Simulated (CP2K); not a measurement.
# GFN1-xTB run of CH7ClSi3 (SMILES C[Si]1(Cl)[SiH2][SiH2]1)

What is the energy change on altering one bond length of CH7ClSi3 at GFN1-xTB? 

Program for the calculation: CP2K 2026.2.

### Step 1. The molecule

CH7ClSi3 has 12 atoms, charge 0, and is taken as a singlet. As SMILES, `C[Si]1(Cl)[SiH2][SiH2]1`. The shape comes from a force field and isn't a relaxed structure.

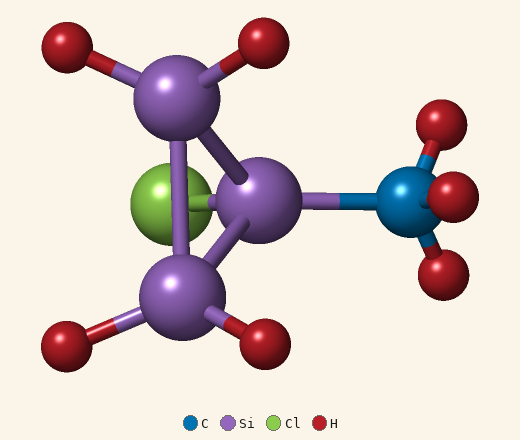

Viewed from a chosen angle; carbon blue, silicon purple, chlorine green, hydrogen red.

### Step 2. Energy and gradient at GFN1-xTB

calc.py

```python
import numpy as np
from ase import Atoms
from ase.calculators.cp2k import CP2K

atoms = Atoms(['C', 'Si', 'Cl', 'Si', 'Si', 'H', 'H', 'H', 'H', 'H', 'H', 'H'],
              positions=[(-0.926900, -0.996100, 1.395300),
                         (0.475900, -0.426900, 0.449300),
                         (2.217600, -1.161100, 1.079700),
                         (0.563500, 1.667100, -0.356500),
                         (0.247800, -0.151600, -1.767500),
                         (-1.096900, -2.023700, 1.364300),
                         (-0.883200, -0.656400, 2.440800),
                         (-1.867800, -0.507200, 0.988900),
                         (-0.748700, 2.480600, -0.154400),
                         (1.791700, 2.367000, -0.484500),
                         (-1.133400, -0.275700, -2.300800),
                         (1.437400, -0.371400, -2.620600)])
atoms.set_cell([14.1, 14.5, 15.1])
atoms.center()
template = """
&FORCE_EVAL
  METHOD QS
  &DFT
    &QS
      METHOD XTB
      EPS_DEFAULT 1.0E-10
      &XTB
        GFN_TYPE 1
        CHECK_ATOMIC_CHARGES F
      &END XTB
    &END QS
    &POISSON
      PERIODIC NONE
      POISSON_SOLVER ANALYTIC
    &END POISSON
    &SCF
      SCF_GUESS ATOMIC
      EPS_SCF 1.0E-07
      MAX_SCF 100
      ADDED_MOS 2
      &DIAGONALIZATION
        ALGORITHM STANDARD
      &END DIAGONALIZATION
      &MIXING
        METHOD BROYDEN_MIXING
        ALPHA 0.2
        NBUFFER 8
      &END MIXING
    &END SCF
    &PRINT
      &MOMENTS
        PERIODIC F
        REFERENCE COM
        MAX_MOMENT 1
      &END MOMENTS
      &MO ON
        ENERGIES T
        OCCUPATION_NUMBERS T
        NDIGITS 6
        &EACH
          QS_SCF 0
        &END EACH
        ADD_LAST NUMERIC
      &END MO
      &HIRSHFELD OFF
      &END HIRSHFELD
    &END PRINT
  &END DFT
  &SUBSYS
  &END SUBSYS
&END FORCE_EVAL
"""
calculator = CP2K(command="cp2k.psmp -s", label="molecule", inp=template, basis_set=None, basis_set_file=None, potential_file=None, pseudo_potential=None, xc=None, cutoff=None, max_scf=None, charge=None, uks=False,
            force_eval_method=None, print_level="LOW", poisson_solver=None, stress_tensor=False)
atoms.calc = calculator
e = atoms.get_potential_energy()
f = atoms.get_forces()
print(f"energy = {e:.6f} eV")
print("forces (eV/angstrom):")
for s, v in zip(atoms.get_chemical_symbols(), f):
    print(f"{s:2s} {v[0]:10.5f} {v[1]:10.5f} {v[2]:10.5f}")
```

Launch:

```
OMP_NUM_THREADS=1 python calc.py
```

Output:

```text
energy = -425.835024 eV
forces (eV/angstrom):
C    -2.66568    1.65453    1.21457
Si    1.99300   -0.46122    0.23054
Cl    0.91824   -0.55556    0.49676
Si   -1.74661    1.48007   -0.32338
Si   -0.23803    0.23576   -1.53750
H    -0.41214   -1.89341    0.19428
H    -0.12448   -0.28859    0.06694
H     0.65746   -0.49919    0.38422
H     1.23191   -0.13352   -0.12729
H     0.42130    0.80903    0.08392
H     0.51553   -0.13201   -0.41262
H    -0.55049   -0.21589   -0.27043
```

molecule.out:

```text
CP2K| version string:                                       CP2K version 2026.2
 CP2K| Input file name                                              molecule.inp

[... 19 lines left out ...]
 *** WARNING in qs_kind_types.F:2330 :: Information provided in the input ***
[... 50 lines left out ...]
  Step     Update method      Time    Convergence         Total energy    Change
[... 53 lines left out ...]
  Repulsive potential energy:                                   0.16758290015263
[... 2 lines left out ...]
  Dispersion energy:                                           -0.00595999522848
[... 5 lines left out ...]
 TB_DIPOLE| Ref. Point [Bohr]      14.36900211      12.97558618      14.53576993
[... 2 lines left out ...]
 TB_DIPOLE| Derivative [a.u.]       0.00000000       0.00000000       0.00000000
[... 39 lines left out ...]
 -------------------------------------------------------------------------------
```

Wall time 1.4 s (1 thread of Arm Neoverse N1, shared host); peak memory 0.15 GiB.

### Step 3. The distorted shape at the same level

job.py

```python
import numpy as np
from ase import Atoms
from ase.calculators.cp2k import CP2K

atoms = Atoms(['C', 'Si', 'Cl', 'Si', 'Si', 'H', 'H', 'H', 'H', 'H', 'H', 'H'],
              positions=[(-1.536454, -0.739147, 1.174675),
                         (-0.133654, -0.169947, 0.228675),
                         (2.217600, -1.161100, 1.079700),
                         (-0.046054, 1.924053, -0.577125),
                         (-0.361754, 0.105353, -1.988125),
                         (-1.706454, -1.766747, 1.143675),
                         (-1.492754, -0.399447, 2.220175),
                         (-2.477354, -0.250247, 0.768275),
                         (-1.358254, 2.737553, -0.375025),
                         (1.182146, 2.623953, -0.705125),
                         (-1.742954, -0.018747, -2.521425),
                         (0.827846, -0.114447, -2.841225)])
atoms.set_cell([14.7, 14.5, 15.1])
atoms.center()
cp2k_input = """
&FORCE_EVAL
 METHOD QS
 &DFT
  &QS
   METHOD XTB
   EPS_DEFAULT 1.0E-10
   &XTB
    GFN_TYPE 1
    CHECK_ATOMIC_CHARGES F
   &END XTB
  &END QS
  &POISSON
   PERIODIC NONE
   POISSON_SOLVER ANALYTIC
  &END POISSON
  &SCF
   SCF_GUESS ATOMIC
   EPS_SCF 1.0E-07
   MAX_SCF 100
   ADDED_MOS 2
   &DIAGONALIZATION
    ALGORITHM STANDARD
   &END DIAGONALIZATION
   &MIXING
    METHOD BROYDEN_MIXING
    ALPHA 0.2
    NBUFFER 8
   &END MIXING
  &END SCF
  &PRINT
   &MOMENTS
    PERIODIC F
    REFERENCE COM
    MAX_MOMENT 1
   &END MOMENTS
   &MO ON
    ENERGIES T
    OCCUPATION_NUMBERS T
    NDIGITS 6
    &EACH
     QS_SCF 0
    &END EACH
    ADD_LAST NUMERIC
   &END MO
   &HIRSHFELD OFF
   &END HIRSHFELD
  &END PRINT
 &END DFT
 &SUBSYS
 &END SUBSYS
&END FORCE_EVAL
"""
calculator = CP2K(command="cp2k.psmp -s", label="calc", inp=cp2k_input, basis_set=None, basis_set_file=None, potential_file=None, pseudo_potential=None, xc=None, cutoff=None, max_scf=None, charge=None, uks=False,
            force_eval_method=None, print_level="LOW", poisson_solver=None, stress_tensor=False)
atoms.calc = calculator
e = atoms.get_potential_energy()
f = atoms.get_forces()
print(f"energy = {e:.6f} eV")
print("forces (eV/angstrom):")
for s, v in zip(atoms.get_chemical_symbols(), f):
    print(f"{s:2s} {v[0]:10.5f} {v[1]:10.5f} {v[2]:10.5f}")
```

Launch:

```
OMP_NUM_THREADS=1 python job.py
```

Output:

```text
energy = -424.364859 eV
forces (eV/angstrom):
C    -2.35845    1.53014    1.31408
Si    4.74177   -1.72659    1.32429
Cl   -2.64323    1.04719   -0.88725
Si   -1.43872    1.47131   -0.12292
Si   -0.01438   -0.00720   -1.52470
H    -0.40740   -1.88779    0.18335
H    -0.12243   -0.28135    0.05726
H     0.71857   -0.42424    0.28837
H     1.18328   -0.10142    0.01639
H     0.43519    0.82300    0.04468
H     0.43961   -0.26705   -0.40982
H    -0.53382   -0.17601   -0.28372
```

calc.out:

```text
CP2K| version string:                                       CP2K version 2026.2
 CP2K| Input file name                                                  calc.inp

[... 19 lines left out ...]
 *** WARNING in qs_kind_types.F:2330 :: Information provided in the input ***
[... 50 lines left out ...]
  Step     Update method      Time    Convergence         Total energy    Change
[... 43 lines left out ...]
  Repulsive potential energy:                                   0.15103908045119
[... 2 lines left out ...]
  Dispersion energy:                                           -0.00581200605954
[... 5 lines left out ...]
 TB_DIPOLE| Ref. Point [Bohr]      14.65424785      12.85153758      14.64228055
[... 2 lines left out ...]
 TB_DIPOLE| Derivative [a.u.]       0.00000000       0.00000000       0.00000000
[... 39 lines left out ...]
 -------------------------------------------------------------------------------
```

Run time: 1.4 s. Hardware: 1 thread of Arm Neoverse N1, shared host; peak memory 0.15 GiB.

### Step 4. Summary of results

Level: GFN1-xTB.

| quantity | value |
| --- | --- |
| first shape: total energy | -15.64915 Eh |
| first shape: dipole moment (from atomic charges alone) | 1.33 D |
| first shape: HOMO energy | -10.26 eV |
| first shape: LUMO energy | -7.41 eV |
| first shape: HOMO–LUMO gap | 2.85 eV |
| first shape: dispersion energy | -15.65 kJ/mol |
| distorted shape: total energy | -15.59512 Eh |
| distorted shape: dipole moment (from atomic charges alone) | 5.64 D |
| distorted shape: HOMO energy | -10.82 eV |
| distorted shape: LUMO energy | -8.60 eV |
| distorted shape: HOMO–LUMO gap | 2.22 eV |
| distorted shape: dispersion energy | -15.26 kJ/mol |
| energy change with the Si2–Cl3 bond stretched from 1.992 to 2.690 Å | 1.470 eV |

**Reading.** With the Si2–Cl3 bond stretched from 1.992 to 2.690 Å the energy rises by 1.47 eV (34 kcal/mol). The first shape isn't relaxed at this level, so the change isn't measured from a minimum.
